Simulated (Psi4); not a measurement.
# Molecular dynamics, with input and output: C$_{2}$H$_{6}$B (part 1 of 2)

The run: molecular dynamics of C$_{2}$H$_{6}$B, multiplicity 2, SMILES [BH]CC. Method and program: BP86/cc-pVDZ, UKS (Psi4 1.11).

The geometry comes from this level: PBE0-D4/def2-TZVP.

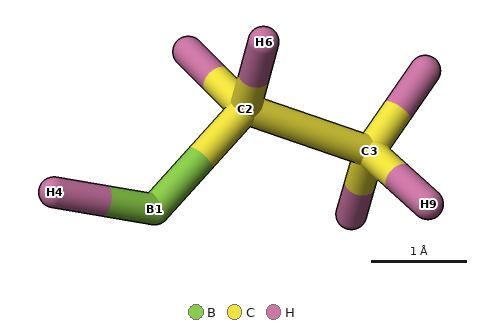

*The input geometry (stick view, seen at a tilt; atoms are numbered from 1 in the order of the input).*

## The input (run_ase.py)
```python
import numpy as np
from ase.calculators.psi4 import Psi4
from ase import Atoms
from ase import units
from ase.md.velocitydistribution import MaxwellBoltzmannDistribution, Stationary
from ase.md.verlet import VelocityVerlet

a = Atoms(['B', 'C', 'C', 'H', 'H', 'H', 'H', 'H', 'H'], positions=[
    [-1.415300, 0.517300, -0.623600],
    [0.077500, 0.346900, -0.300600],
    [0.504700, -0.731500, 0.688600],
    [-1.915600, 1.307200, -1.370300],
    [0.580700, 0.211000, -1.273200],
    [0.428600, 1.341200, 0.024500],
    [1.588300, -0.746200, 0.828800],
    [0.197300, -1.721000, 0.344100],
    [0.042200, -0.571000, 1.664600],
])
calc = Psi4(atoms=a, method='bp86', basis='cc-pVDZ', memory='1600MB', num_threads=1, charge=0, multiplicity=2, label='calc', reference='uks')
a.calc = calc

MaxwellBoltzmannDistribution(a, temperature_K=600.0, rng=np.random.default_rng(160))
Stationary(a)
dyn = VelocityVerlet(a, 0.5 * units.fs)
def show():
    ep, ek = a.get_potential_energy(), a.get_kinetic_energy()
    print(f'step {dyn.nsteps:3d}  Epot {ep:14.6f}  Ekin {ek:9.6f}  Etot {ep + ek:14.6f} eV  T {a.get_temperature():7.1f} K')
dyn.attach(show)
dyn.run(40)
```

Hardware: 1 thread of AMD EPYC (Zen 5), 192 GiB of memory available, shared host.

Command:
```bash
python run_ase.py
```

## Output
```
gradient() will perform analytic gradient computation.

   => Loading Basis Set <=

    Name: CC-PVDZ
    Role: ORBITAL
    Keyword: BASIS

         ---------------------------------------------------------
                                   SCF
                              UKS Reference
                        1 Threads,   1525 MiB Core
         ---------------------------------------------------------

  ==> Geometry <==

    Molecular point group: c1
    Full point group: C1

    Geometry (in Angstrom), charge = 0, multiplicity = 2:

       Center              X                  Y                   Z               Mass
    ------------   -----------------  -----------------  -----------------  -----------------
         B           -1.324699589514     0.511320706299    -0.607716306349    11.009305360000
         C            0.178790101549     0.258473485701    -0.256951188936    12.000000000000
         C            0.844527552049    -0.720743588732     0.760773445406    12.000000000000
         H           -1.854076943842     1.368312245313    -1.332682973793     1.007825032230
         H            0.779602111396     0.256175567016    -1.262793982285     1.007825032230
         H            0.363878159871     1.295498194206    -0.000096751789     1.007825032230
         H            1.995452991029    -0.547089060520     0.903530551203     1.007825032230
         H            0.706549887874    -1.825870030760     0.573020108360     1.007825032230
         H            0.294913714655    -0.628434454805     1.758684984246     1.007825032230

  Running in c1 symmetry.

  Rotational constants: A =      1.54213  B =      0.25498  C =      0.23648 [cm^-1]
  Rotational constants: A =  46231.78814  B =   7644.16487  C =   7089.44762 [MHz]
  Nuclear repulsion =   61.027967741369217

  Charge       = 0
  Multiplicity = 2
  Electrons    = 23
  Nalpha       = 12
  Nbeta        = 11

  ==> Algorithm <==

  SCF Algorithm Type is DF.
  DIIS enabled.
  MOM disabled.
  Fractional occupation disabled.
  Guess Type is SAD.
  Energy threshold   = 1.00e-08
  Density threshold  = 1.00e-08
  Integral threshold = 1.00e-12

  ==> Primary Basis <==

  Basis Set: CC-PVDZ
    Blend: CC-PVDZ
    Number of shells: 36
    Number of basis functions: 72
    Number of Cartesian functions: 75
    Spherical Harmonics?: true
    Max angular momentum: 2

  ==> DFT Potential <==

   => LibXC <=

    Version 7.1.2

   => Composite Functional: BP86 <=

    BP86 GGA Exchange-Correlation Functional

    Deriv               =              1
    GGA                 =           TRUE
    Meta                =          FALSE

    Exchange Hybrid     =          FALSE
    MP2 Hybrid          =          FALSE

   => Exchange Functionals <=

    1.0000     XC_GGA_X_B88

   => Correlation Functionals <=

    1.0000     XC_GGA_C_P86

   => LibXC Density Thresholds  <==

    XC_GGA_C_P86:  1.00E-15
    XC_GGA_X_B88:  1.00E-15

   => Molecular Quadrature <=

    Radial Scheme          =       TREUTLER
    Pruning Scheme         =           NONE
    Nuclear Scheme         =       TREUTLER

    Blocking Scheme        =         OCTREE
    BS radius alpha        =              1
    Pruning alpha          =              1
    Radial Points          =             75
    Spherical Points       =            302
    Total Points           =         194629
    Total Blocks           =           1496
    Max Points             =            256
    Max Functions          =             72
    Weights Tolerance      =       1.00E-15

   => Loading Basis Set <=

    Name: (CC-PVDZ AUX)
    Role: JKFIT
    Keyword: DF_BASIS_SCF

  ==> Integral Setup <==

  DFHelper Memory: AOs need 0.015 GiB; user supplied 0.740 GiB.
  SCF_SUBTYPE=INCORE selected. In-core MEM_DF algorithm will be used.
  Using in-core AOs.

  ==> MemDFJK: Density-Fitted J/K Matrices <==

    J tasked:                   Yes
    K tasked:                    No
    wK tasked:                   No
    Memory [MiB]:               757
    Algorithm:                 Core
    Schwarz Cutoff:           1E-12
    Mask sparsity (%):       0.0386
    Fitting Condition:        1E-10

   => Auxiliary Basis Set <=

  Basis Set: (CC-PVDZ AUX)
    Blend: CC-PVDZ-JKFIT
    Number of shells: 126
    Number of basis functions: 348
    Number of Cartesian functions: 393
    Spherical Harmonics?: true
    Max angular momentum: 3

  Cached 100.0% of DFT collocation blocks in 0.378 [GiB].

  Minimum eigenvalue in the overlap matrix is 6.5237074161E-03.
  Reciprocal condition number of the overlap matrix is 1.1756296698E-03.
    Using symmetric orthogonalization.

  ==> Pre-Iterations <==

  SCF Guess: Superposition of Atomic Densities via on-the-fly atomic UHF (no occupation information).

   -------------------------
    Irrep   Nso     Nmo
   -------------------------
     A         72      72
   -------------------------
    Total      72      72
   -------------------------

  ==> Iterations <==

                           Total Energy        Delta E     RMS |[F,P]|

   @DF-UKS iter SAD:  -103.90760243867503   -1.03908e+02   0.00000e+00
   @DF-UKS iter   1:  -104.15380830395281   -2.46206e-01   1.15703e-02 ADIIS/DIIS
   @DF-UKS iter   2:  -103.51702915584610    6.36779e-01   1.75875e-02 ADIIS/DIIS
   @DF-UKS iter   3:  -104.54917695851351   -1.03215e+00   1.28725e-03 ADIIS/DIIS
   @DF-UKS iter   4:  -104.55372780108199   -4.55084e-03   7.26012e-04 ADIIS/DIIS
   @DF-UKS iter   5:  -104.55568302235736   -1.95522e-03   1.67721e-04 ADIIS/DIIS
   @DF-UKS iter   6:  -104.55577205574008   -8.90334e-05   3.85592e-05 DIIS
   @DF-UKS iter   7:  -104.55577559888357   -3.54314e-06   2.05684e-05 DIIS
   @DF-UKS iter   8:  -104.55577677602813   -1.17714e-06   2.94623e-06 DIIS
   @DF-UKS iter   9:  -104.55577681838236   -4.23542e-08   7.23198e-07 DIIS
   @DF-UKS iter  10:  -104.55577682178907   -3.40671e-09   2.36948e-07 DIIS
   @DF-UKS iter  11:  -104.55577682211418   -3.25116e-10   8.88720e-08 DIIS
   @DF-UKS iter  12:  -104.55577682216173   -4.75495e-11   2.29311e-08 DIIS
   @DF-UKS iter  13:  -104.55577682216514   -3.41061e-12   6.81973e-09 DIIS
  Energy and wave function converged.

  ==> Post-Iterations <==

   Electrons on quadrature grid:
      Nalpha   =   11.9999953610 ; deviation = -4.639e-06
      Nbeta    =   10.9999945606 ; deviation = -5.439e-06
      Ntotal   =   22.9999899215 ; deviation = -1.008e-05

   @Spin Contamination Metric:   1.868390998E-03
   @S^2 Expected:                7.500000000E-01
   @S^2 Observed:                7.518683910E-01
   @S   Expected:                5.000000000E-01
   @S   Observed:                5.000000000E-01

    Orbital Energies [Eh]
    ---------------------

    Alpha Occupied:

       1A     -9.930628     2A     -9.926226     3A     -6.561003
       4A     -0.688245     5A     -0.576483     6A     -0.418104
       7A     -0.385286     8A     -0.373408     9A     -0.340457
      10A     -0.303420    11A     -0.295044    12A     -0.148305

    Alpha Virtual:

      13A     -0.089205    14A      0.038987    15A      0.067091
      16A      0.077627    17A      0.090276    18A      0.115126
      19A      0.118075    20A      0.172894    21A      0.185289
      22A      0.266521    23A      0.293493    24A      0.310034
      25A      0.341259    26A      0.363972    27A      0.445319
      28A      0.491806    29A      0.507974    30A      0.542090
      31A      0.550547    32A      0.571535    33A      0.583089
      34A      0.592030    35A      0.609904    36A      0.626632
      37A      0.642506    38A      0.670931    39A      0.695736
      40A      0.783137    41A      0.841496    42A      1.011127
      43A      1.044193    44A      1.079937    45A      1.104164
      46A      1.214049    47A      1.316604    48A      1.325943
      49A      1.332122    50A      1.438940    51A      1.483359
      52A      1.511227    53A      1.519222    54A      1.560417
      55A      1.596014    56A      1.623266    57A      1.636396
      58A      1.677354    59A      1.729852    60A      1.746867
      61A      1.859446    62A      1.937773    63A      1.999522
      64A      2.027312    65A      2.059430    66A      2.114240
      67A      2.155634    68A      2.221484    69A      2.322510
      70A      2.365770    71A      2.450136    72A      2.494789

    Beta Occupied:

       1A     -9.930262     2A     -9.925896     3A     -6.551926
       4A     -0.686075     5A     -0.573478     6A     -0.404347
       7A     -0.383236     8A     -0.370963     9A     -0.334473
      10A     -0.301015    11A     -0.290177

    Beta Virtual:

      12A     -0.067957    13A     -0.066525    14A      0.043837
      15A      0.070372    16A      0.079447    17A      0.093425
      18A      0.118206    19A      0.121564    20A      0.182269
      21A      0.206245    22A      0.283395    23A      0.308132
      24A      0.344635    25A      0.361150    26A      0.370739
      27A      0.453783    28A      0.496808    29A      0.513429
      30A      0.547797    31A      0.557885    32A      0.583665
      33A      0.590964    34A      0.601036    35A      0.620839
      36A      0.631868    37A      0.651821    38A      0.706264
      39A      0.715596    40A      0.815726    41A      0.846748
      42A      1.019000    43A      1.056918    44A      1.085446
      45A      1.116790    46A      1.224369    47A      1.320663
      48A      1.329915    49A      1.340397    50A      1.442841
      51A      1.485896    52A      1.512049    53A      1.522447
      54A      1.569523    55A      1.597942    56A      1.628640
      57A      1.643720    58A      1.684552    59A      1.738913
      60A      1.750001    61A      1.863084    62A      1.939284
      63A      2.005767    64A      2.030020    65A      2.061637
      66A      2.118960    67A      2.169571    68A      2.221844
      69A      2.325080    70A      2.366713    71A      2.452835
      72A      2.495622

    Final Occupation by Irrep:
              A
    DOCC [    11 ]
    SOCC [     1 ]
    NA   [    12 ]
    NB   [    11 ]

  @DF-UKS Final Energy:  -104.55577682216514

   => Energetics <=

    Nuclear Repulsion Energy =             61.0279677413692170
    One-Electron Energy =                -259.2667213114909828
    Two-Electron Energy =                 110.6598171126099857
    DFT Exchange-Correlation Energy =     -16.9768403646533699
    Empirical Dispersion Energy =           0.0000000000000000
    VV10 Nonlocal Energy =                  0.0000000000000000
    Total Energy =                       -104.5557768221651429

  UHF NO Occupations:
  HONO-2 :   10  A 1.9998490
  HONO-1 :   11  A 1.9993969
  HONO-0 :   12  A 1.0000000
  LUNO+0 :   13  A 0.0006031
  LUNO+1 :   14  A 0.0001510
  LUNO+2 :   15  A 0.0001332
  LUNO+3 :   16  A 0.0000433

Computation Completed

Properties will be evaluated at   0.000000,   0.000000,   0.000000 [a0]

Properties computed using the SCF density matrix

 Multipole Moments:

 ------------------------------------------------------------------------------------
     Multipole            Electronic (a.u.)      Nuclear  (a.u.)        Total (a.u.)
 ------------------------------------------------------------------------------------

 L = 1.  Multiply by 2.5417464519 to convert [e a0] to [Debye]
 Dipole X            :         -2.8895116            3.4066620            0.5171504
 Dipole Y            :          0.6734798           -0.5639408            0.1095390
 Dipole Z            :         -1.2148587            1.1792155           -0.0356432
 Magnitude           :                                                    0.5298243

 ------------------------------------------------------------------------------------

	total time  =          7 seconds =       0.12 minutes

         ------------------------------------------------------------
                                   SCF GRAD
         ------------------------------------------------------------

  ==> Geometry <==

    Molecular point group: c1
    Full point group: C1

    Geometry (in Angstrom), charge = 0, multiplicity = 2:
```

Timing: the Psi4 run behind this (9 atoms in its input) took 5.9 min of wall time on one thread of AMD EPYC 9R45 (Zen 5). The machine was shared, so the time is rough.
